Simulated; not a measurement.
```xyz
10

B    -0.5192    0.6931    0.4368
C     0.9938   -0.2137    0.0751
C    -0.0639   -0.7568   -0.6356
H    -1.4394    0.1397   -0.2474
F    -0.3518    1.9712   -0.0193
F    -0.7998    0.5129    1.7628
H     1.6649    0.4826   -0.4080
H     1.3102   -0.6716    1.0018
H    -0.5725   -1.6484   -0.2871
H    -0.2224   -0.5089   -1.6789
```

A transition-state structure; geometry: PBE0-D4/def2-TZVP.

These are results of an electronic-structure code, RKS PBE0-D4/def2-TZVPP, not measurements.

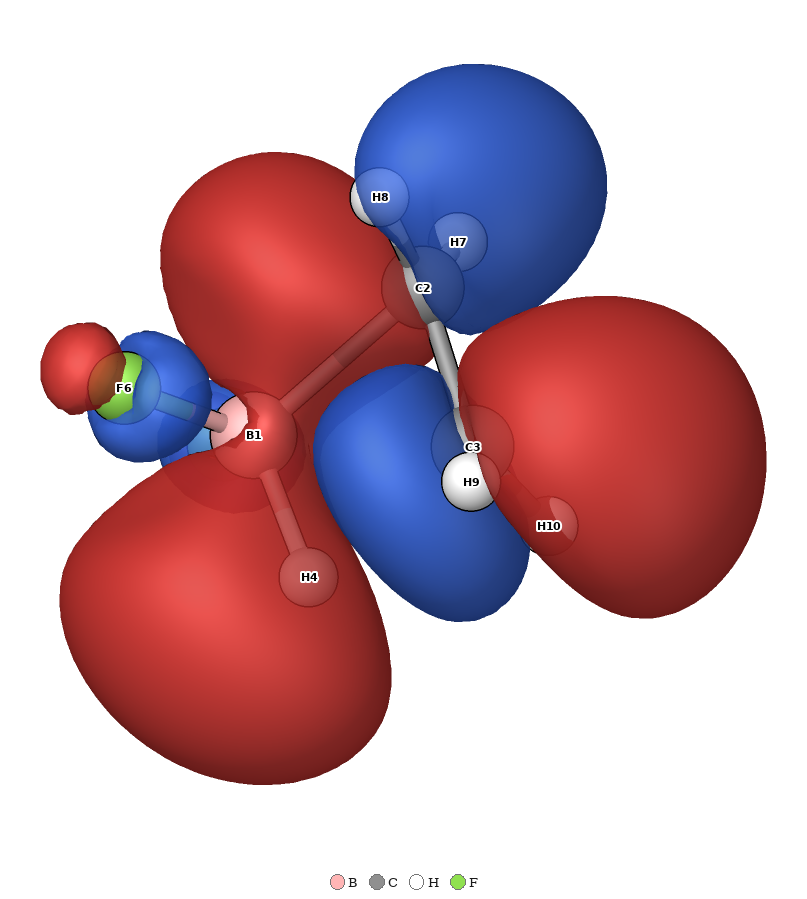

C2H5BF2. One frontier orbital at ±0.06 Å⁻³ᐟ² (red and blue are the two phases), seen at a tilt.

**Which orbital is it: HOMO or LUMO?**

The LUMO, at −1.11 eV. It lies mainly on C3 (about 35 %), C2 (about 15 %), B1 (about 15 %) and H4 (about 10 %).

Run time: the PBE0-D4/def2-TZVPP run behind this (10 atoms in its input) took 2.8 s on 4 threads of Intel Xeon at 2.7 GHz. The host was shared, and the program was a development build.
